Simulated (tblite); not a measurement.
# Geometry relaxation of C₆H₁₃GaO (part 2 of 2)

Continued. System: C₆H₁₃GaO, SMILES C=[C]([GaH2])OCC(C)C. Method: GFN2-xTB geometry optimisation, gas phase (tblite 0.8.0). It belongs to a series of runs on one base structure; here: H on C replaced by iPr.

Geometry of the input (Å):
```
C  2.5765  -0.9353  -0.8993
C  2.1756  0.0856  -0.1592
Ga 3.5546  1.5411  0.6887
O  0.8783  0.3572  0.1942
C  -0.1516  -0.5756  0.0409
C  -1.5048  -0.0636  0.4876
C  -2.4791  -1.1860  0.2279
C  -1.9781  1.1273  -0.3137
H  3.6445  -1.0330  -1.1019
H  1.8726  -1.6628  -1.3085
H  3.8817  1.5991  2.3021
H  3.7364  2.7894  -0.3085
H  -0.2730  -0.7671  -1.0415
H  0.0885  -1.4795  0.6207
H  -1.5280  0.1896  1.5741
H  -3.1937  -1.1974  1.1019
H  -1.9356  -2.1393  0.1244
H  -3.0362  -0.9423  -0.7088
H  -2.6890  1.7420  0.3086
H  -2.5295  0.7844  -1.2118
H  -1.1189  1.7831  -0.6185
```

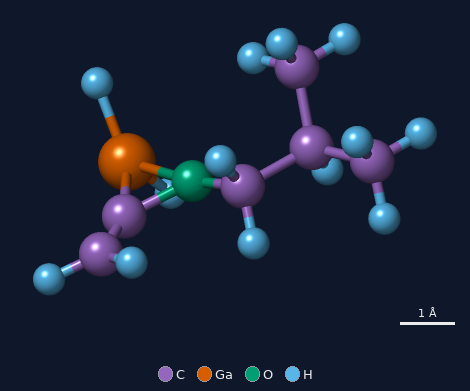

**Figure 1.** The geometry at step 111 of the log (ball-and-stick view, seen at an oblique angle).

### Trajectory as extended XYZ, continued
```
21
Properties=species:S:1:pos:R:3:forces:R:3 step=70 energy=-671.75330
C     2.6290   -1.1874   -1.0718    0.0220   0.0130  -0.0070
C     2.3792   -0.1472   -0.2931    0.0200   0.0220  -0.0110
Ga    2.6862    1.5798    0.6349   -0.0130  -0.0050   0.0450
O     1.0903    0.2198    0.1603    0.0000   0.0000   0.0190
C    -0.0188   -0.6108   -0.1437   -0.0200  -0.0070  -0.0180
C    -1.2786   -0.0444    0.5089   -0.0100  -0.0080   0.0130
C    -2.4010   -1.0741    0.4029   -0.0090   0.0220  -0.0060
C    -1.6663    1.2755   -0.1513   -0.0020  -0.0270   0.0070
H     3.6427   -1.3985   -1.3647    0.0280   0.0150  -0.0070
H     1.8762   -1.8630   -1.4535    0.0100  -0.0060   0.0370
H     2.3513    1.6724    2.1560    0.0170  -0.0070  -0.0200
H     3.0471    2.9115   -0.1250   -0.0270  -0.0290  -0.0190
H    -0.1498   -0.6566   -1.2314   -0.0150  -0.0160  -0.0500
H     0.1827   -1.6208    0.2338    0.0120  -0.0110   0.0170
H    -1.0525    0.1481    1.5630    0.0070  -0.0370   0.0280
H    -3.3145   -0.6986    0.8536   -0.0100   0.0550   0.0300
H    -2.1280   -1.9981    0.9072    0.0090   0.0060  -0.0050
H    -2.6049   -1.2973   -0.6417   -0.0080  -0.0190  -0.0200
H    -2.5473    1.6987    0.3240    0.0000  -0.0030   0.0090
H    -1.8830    1.1158   -1.2054   -0.0100   0.0400  -0.0190
H    -0.8489    1.9921   -0.0633   -0.0030   0.0020  -0.0220
21
Properties=species:S:1:pos:R:3:forces:R:3 step=83 energy=-671.76356
C     2.6741   -1.1876   -1.0621   -0.0060  -0.0010   0.0000
C     2.4014   -0.1439   -0.2963   -0.0100  -0.0020  -0.0100
Ga    2.6135    1.5880    0.6462    0.0070  -0.0170  -0.0130
O     1.0954    0.1926    0.1497    0.0170  -0.0410  -0.0230
C    -0.0099   -0.6434   -0.1671    0.0220   0.0000   0.0040
C    -1.2581   -0.0621    0.4977    0.0110   0.0060  -0.0120
C    -2.4215   -1.0431    0.3995   -0.0220  -0.0150   0.0160
C    -1.6305    1.2723   -0.1411   -0.0100   0.0320  -0.0120
H     3.6876   -1.3768   -1.3737   -0.0120   0.0150   0.0450
H     1.9291   -1.8891   -1.4121    0.0320   0.0020  -0.0190
H     2.3184    1.6635    2.1726    0.0210  -0.0010  -0.0100
H     2.8690    2.9153   -0.1515   -0.0330   0.0110   0.0010
H    -0.1361   -0.6889   -1.2578   -0.0180   0.0170   0.0440
H     0.1959   -1.6534    0.2116   -0.0450   0.0200   0.0010
H    -1.0170    0.1087    1.5537    0.0160  -0.0080  -0.0140
H    -3.3031   -0.6185    0.8726   -0.0120  -0.0110  -0.0020
H    -2.1839   -1.9798    0.8978    0.0050  -0.0120  -0.0200
H    -2.6585   -1.2506   -0.6423    0.0160  -0.0110   0.0220
H    -2.4569    1.7284    0.3978   -0.0060   0.0170  -0.0060
H    -1.9334    1.1237   -1.1760    0.0160   0.0160  -0.0030
H    -0.7846    1.9614   -0.1196    0.0090  -0.0160   0.0130
21
Properties=species:S:1:pos:R:3:forces:R:3 step=97 energy=-671.77128
C     2.7241   -1.1989   -1.0534    0.0020  -0.0040  -0.0030
C     2.4068   -0.1582   -0.3028    0.0080  -0.0080  -0.0020
Ga    2.5543    1.5823    0.6331   -0.0040  -0.0010  -0.0040
O     1.0922    0.1544    0.1317   -0.0030   0.0410   0.0110
C    -0.0226   -0.6667   -0.1880   -0.0100   0.0150   0.0160
C    -1.2530   -0.0628    0.4933   -0.0180  -0.0100   0.0040
C    -2.4356   -1.0228    0.4053   -0.0060   0.0040  -0.0050
C    -1.5955    1.2897   -0.1284    0.0100  -0.0260   0.0110
H     3.7523   -1.3501   -1.3327    0.0170  -0.0140  -0.0050
H     2.0185   -1.9318   -1.4182   -0.0340   0.0020   0.0090
H     2.3452    1.6488    2.1725    0.0150  -0.0100   0.0100
H     2.6379    2.9223   -0.1748   -0.0240  -0.0060  -0.0110
H    -0.1611   -0.7004   -1.2763    0.0120   0.0030   0.0080
H     0.1585   -1.6825    0.1844    0.0160   0.0000  -0.0040
H    -0.9945    0.0913    1.5481    0.0120   0.0100  -0.0150
H    -3.3076   -0.5873    0.8841   -0.0220   0.0260   0.0050
H    -2.2122   -1.9640    0.9009    0.0290  -0.0160  -0.0050
H    -2.6813   -1.2285   -0.6337   -0.0050  -0.0060  -0.0220
H    -2.3918    1.7750    0.4294   -0.0110  -0.0070   0.0060
H    -1.9220    1.1642   -1.1585    0.0090  -0.0070  -0.0140
H    -0.7213    1.9431   -0.1165    0.0060   0.0160   0.0110
21
Properties=species:S:1:pos:R:3:forces:R:3 step=111 energy=-671.77885
C     2.7195   -1.2173   -1.0327    0.0020  -0.0230  -0.0140
C     2.4194   -0.1557   -0.3051   -0.0240   0.0070  -0.0010
Ga    2.5379    1.5859    0.6288   -0.0120  -0.0170  -0.0330
O     1.0996    0.1794    0.1174   -0.0020  -0.0230  -0.0170
C    -0.0142   -0.6495   -0.1912    0.0030  -0.0020  -0.0010
C    -1.2488   -0.0608    0.4941    0.0120   0.0170   0.0100
C    -2.4321   -1.0198    0.3942    0.0070   0.0130  -0.0120
C    -1.5827    1.2964   -0.1200   -0.0160   0.0110  -0.0160
H     3.7459   -1.3989   -1.3036   -0.0150   0.0080  -0.0060
H     1.9979   -1.9412   -1.3862    0.0010   0.0000   0.0230
H     2.4924    1.6168    2.1823    0.0100   0.0360   0.0000
H     2.4115    2.8996   -0.2098   -0.0030  -0.0100   0.0470
H    -0.1634   -0.6777   -1.2781    0.0280  -0.0210   0.0000
H     0.1850   -1.6645    0.1740   -0.0160  -0.0010   0.0050
H    -0.9956    0.0861    1.5499    0.0170   0.0060   0.0340
H    -3.3034   -0.5894    0.8822    0.0180  -0.0020  -0.0120
H    -2.2069   -1.9697    0.8748    0.0150   0.0230  -0.0260
H    -2.6804   -1.2072   -0.6481   -0.0030  -0.0130  -0.0020
H    -2.4202    1.7567    0.3974    0.0070   0.0020   0.0230
H    -1.8482    1.1821   -1.1686   -0.0070  -0.0050  -0.0240
H    -0.7222    1.9657   -0.0521   -0.0240  -0.0060   0.0200
21
Properties=species:S:1:pos:R:3:forces:R:3 step=125 energy=-671.78278
C     2.7121   -1.2321   -1.0193   -0.0020  -0.0050  -0.0060
C     2.4165   -0.1532   -0.3152    0.0070   0.0000  -0.0120
Ga    2.5406    1.5855    0.6217   -0.0010   0.0040  -0.0020
O     1.1000    0.1836    0.1145    0.0070  -0.0050  -0.0020
C    -0.0118   -0.6480   -0.1869   -0.0020  -0.0060   0.0030
C    -1.2479   -0.0542    0.4893   -0.0040  -0.0010   0.0010
C    -2.4270   -1.0161    0.3745    0.0070   0.0000   0.0030
C    -1.5863    1.3033   -0.1207   -0.0040  -0.0020   0.0040
H     3.7334   -1.4171   -1.3045    0.0040   0.0120   0.0030
H     1.9880   -1.9677   -1.3404   -0.0070  -0.0090   0.0060
H     2.6242    1.6373    2.1755    0.0000  -0.0070  -0.0020
H     2.2951    2.8986   -0.1819    0.0020   0.0070  -0.0010
H    -0.1528   -0.6940   -1.2740    0.0060   0.0040  -0.0040
H     0.1810   -1.6588    0.1932    0.0060  -0.0070   0.0090
H    -0.9981    0.0884    1.5478   -0.0140   0.0020   0.0010
H    -3.2951   -0.6075    0.8850    0.0000   0.0030  -0.0090
H    -2.1860   -1.9766    0.8236   -0.0050  -0.0080   0.0000
H    -2.6860   -1.1779   -0.6697    0.0050   0.0030   0.0050
H    -2.4305    1.7500    0.3975   -0.0110   0.0100   0.0010
H    -1.8436    1.1928   -1.1724    0.0030   0.0060   0.0020
H    -0.7346    1.9807   -0.0382    0.0020  -0.0020  -0.0010
21
Properties=species:S:1:pos:R:3:forces:R:3 step=139 energy=-671.78339
C     2.7099   -1.2348   -1.0203    0.0000   0.0000  -0.0010
C     2.4149   -0.1484   -0.3276    0.0020   0.0030  -0.0020
Ga    2.5456    1.5895    0.6108   -0.0040  -0.0080   0.0000
O     1.1023    0.1857    0.1165    0.0010   0.0050   0.0060
C    -0.0104   -0.6472   -0.1770    0.0010   0.0020  -0.0010
C    -1.2503   -0.0528    0.4930   -0.0020   0.0000  -0.0020
C    -2.4262   -1.0171    0.3675   -0.0030   0.0000   0.0000
C    -1.5893    1.3051   -0.1170    0.0020   0.0000   0.0010
H     3.7297   -1.4128   -1.3157    0.0020   0.0030   0.0010
H     1.9899   -1.9830   -1.3211   -0.0080   0.0050  -0.0010
H     2.6460    1.6225    2.1639    0.0030   0.0040   0.0010
H     2.2868    2.9091   -0.1770    0.0010   0.0050  -0.0030
H    -0.1496   -0.6987   -1.2642   -0.0030  -0.0080  -0.0040
H     0.1836   -1.6557    0.2094   -0.0030   0.0000   0.0040
H    -1.0101    0.0894    1.5537   -0.0010  -0.0020  -0.0030
H    -3.2998   -0.6090    0.8689   -0.0010  -0.0030  -0.0020
H    -2.1885   -1.9780    0.8178   -0.0060   0.0020   0.0010
H    -2.6752   -1.1781   -0.6792    0.0040  -0.0010   0.0000
H    -2.4401    1.7487    0.3939    0.0040  -0.0050   0.0030
H    -1.8370    1.1970   -1.1711    0.0040  -0.0020   0.0000
H    -0.7410    1.9855   -0.0258    0.0070   0.0000   0.0010
```

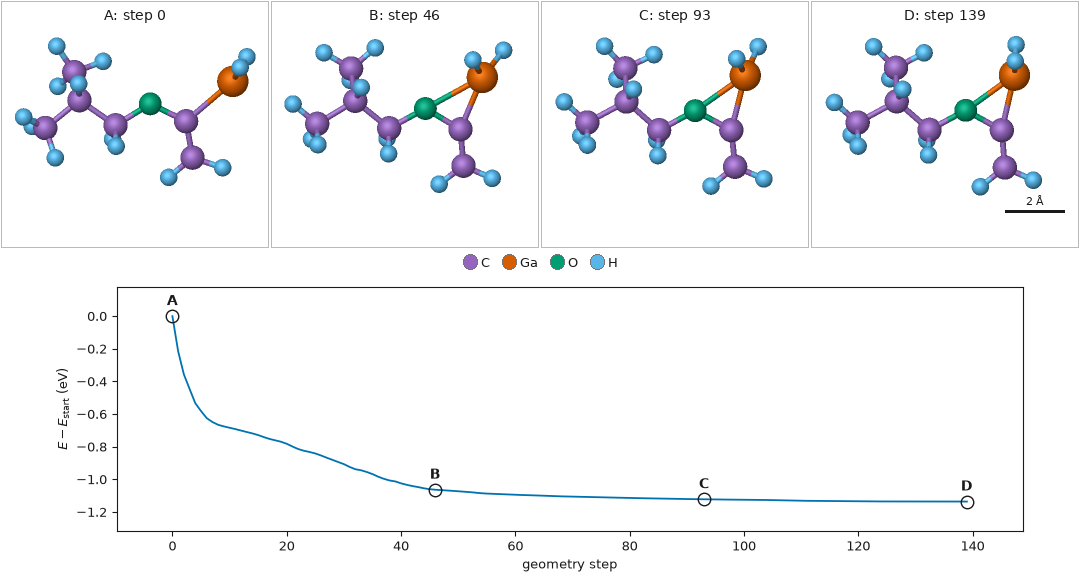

**Figure 2.** Frames of the relaxation (ball-and-stick view, seen at a tilt) above the curves, on which the letters mark them (steps are counted from 0).

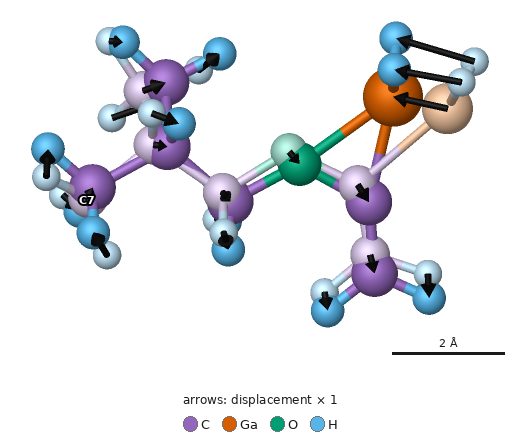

**Figure 3.** Start (faint) and end (solid) with the displacements as black arrows, at true length (ball-and-stick view, seen at a tilt). The two geometries are laid on each other by the best rigid fit. Over 139 geometry steps the energy falls by 1.136 eV. Largest force component: 1.6 eV/Å at the start, 0.008 eV/Å at the end. The largest move after the best rigid fit is that of H12, 1.47 Å. By element the largest moves are H 1.47 Å, Ga 1.02 Å, C 0.46 Å, O 0.29 Å. Among the contacts that change: Ga3–O4 2.968 → 2.073 Å, C2–Ga3 2.177 → 1.979 Å, Ga3–H11 1.647 → 1.557 Å, C2–O4 1.372 → 1.425 Å. New bonds form: Ga3–O4 (2.97 → 2.07 Å). Among the angles that change: C1–C2–Ga3 122.8° → 162.8°, Ga3–C2–O4 111.5° → 73.0°, C2–Ga3–H12 110.4° → 119.5°. (Atoms are counted from 1 in the order of the input.)

### Key numbers

| quantity | value |
| --- | --- |
| outcome | converged |
| total energy | −671.7834 eV |
| wall time | 1.9 s |
| peak memory | 0.18 GiB |

Hardware: one thread of Arm Neoverse N1. The host was shared with other jobs.
